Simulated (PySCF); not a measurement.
# SVWN5/STO-3G run of BH2F (SMILES [H]B([H])F)

What is the vertical ionisation energy of BH2F at SVWN5/STO-3G? 

The calculation is run with PySCF 2.14.0.

7 further runs of the same task are left out: 7 set aside as unsound or not needed.

### Step 1. The system as given

The species is BH2F (4 atoms), meant as a singlet with charge 0. As SMILES, `[H]B([H])F`. Geometry: relaxed at GFN2-xTB.

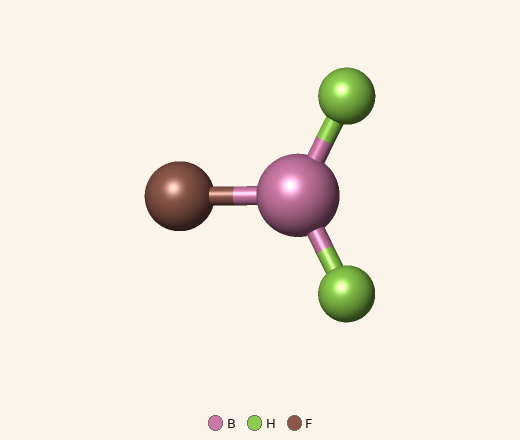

The structure, seen from a chosen angle (boron pink, hydrogen green, fluorine brown).

### Step 2. The energy at SVWN5/STO-3G

Input file geometry.xyz:

```xyz
4

B      0.029990     0.049200     0.000600
H      1.198420    -0.033970     0.015630
H     -0.578270     1.050180    -0.019450
F     -0.650140    -1.065400     0.003230
```

Input file job.py:

```python
# BH2F
from pyscf import gto, dft

system = gto.M(
    atom='geometry.xyz',
    verbose=3,
    charge=0,
    max_memory=1860,
    basis='sto-3g',
)

myscf = dft.RKS(system, xc='svwn')
myscf.conv_tol = 1e-10
myscf.grids.level = 5
myscf.kernel()
if not myscf.converged:
    myscf = myscf.newton().run(myscf.mo_coeff, myscf.mo_occ)

e_tot = myscf.e_tot
print('E = %.10f Eh' % e_tot)
```

The run is started by

```bash
$ OMP_NUM_THREADS=1 python job.py
```

What it wrote:

```text
converged SCF energy = -123.198145214065
E = -123.1981452141 Eh
```

It took 1.4 s on 1 thread of Arm Neoverse V1, shared host; peak memory 0.13 GiB.

### Step 3. The doublet cation

Input file job.py:

```python
from pyscf import gto, dft

mol = gto.M(
    atom='''
B      0.056673     0.092975     0.001134
H      2.264686    -0.064194     0.029536
H     -1.092772     1.984553    -0.036755
F     -1.228587    -2.013314     0.006104
''',
    verbose=4,
    spin=1,
    charge=1,
    basis='sto-3g',
    max_memory=1860,
    unit='bohr',
)

mf = dft.UKS(mol)
mf.xc = 'svwn'
mf.grids.level = 5
mf.conv_tol = 1e-10
mf.kernel()
if not mf.converged:
    mf = mf.newton().run(mf.mo_coeff, mf.mo_occ)

e_tot = mf.e_tot
print(f'total energy: {e_tot:.8f} hartree')
```

The run is started by

```bash
$ OMP_NUM_THREADS=1 python job.py
```

What it wrote:

```text
PySCF version 2.14.0

[INPUT] num. atoms = 4
[INPUT] num. electrons = 15
[INPUT] charge = 1
[INPUT] spin (= nelec alpha-beta = 2S) = 1
[INPUT] symmetry False subgroup None
[INPUT] Mole.unit = bohr
[INPUT] Symbol           X                Y                Z      unit          X                Y                Z       unit  Magmom
[INPUT]  1 B      0.029990060074   0.049200251185   0.000600086957 AA    0.056673000000   0.092975000000   0.001134000000 Bohr   0.0
[INPUT]  2 H      1.198420221090  -0.033970001878   0.015629778102 AA    2.264686000000  -0.064194000000   0.029536000000 Bohr   0.0
[INPUT]  3 H     -0.578270039131   1.050180221463  -0.019449908387 AA   -1.092772000000   1.984553000000  -0.036755000000 Bohr   0.0
[INPUT]  4 F     -0.650140242033  -1.065399887226   0.003230097695 AA   -1.228587000000  -2.013314000000   0.006104000000 Bohr   0.0

[... 80 lines left out ...]
converged SCF energy = -122.826544291103  <S^2> = 0.75131657  2S+1 = 2.0013161
total energy: -122.82654429 hartree
```

It took 1.8 s on 1 thread of Arm Neoverse V1, shared host; peak memory 0.13 GiB.

### Step 4. Results

At SVWN5/STO-3G:

```
                                          quantity          value
                        singlet BH2F: total energy  -123.19815 Eh
                       singlet BH2F: dipole moment         0.53 D
                         singlet BH2F: HOMO energy       -4.41 eV
                         singlet BH2F: LUMO energy        1.10 eV
                       singlet BH2F: HOMO–LUMO gap        5.51 eV
                      doublet cation: total energy  -122.82654 Eh
doublet cation: HOMO energy (highest over α and β)      -16.93 eV
 doublet cation: LUMO energy (lowest over α and β)      -15.64 eV
                              doublet cation: ⟨S²⟩          0.751
vertical ionisation energy (to the doublet cation)      10.112 eV
```

**Reading.** The vertical ionisation energy comes to 10.11 eV (233 kcal/mol). −ε(HOMO) before ionisation, 4.41 eV, is 5.70 eV below this ionisation energy. In a minimal basis such a difference can be off by several eV, whatever the method.
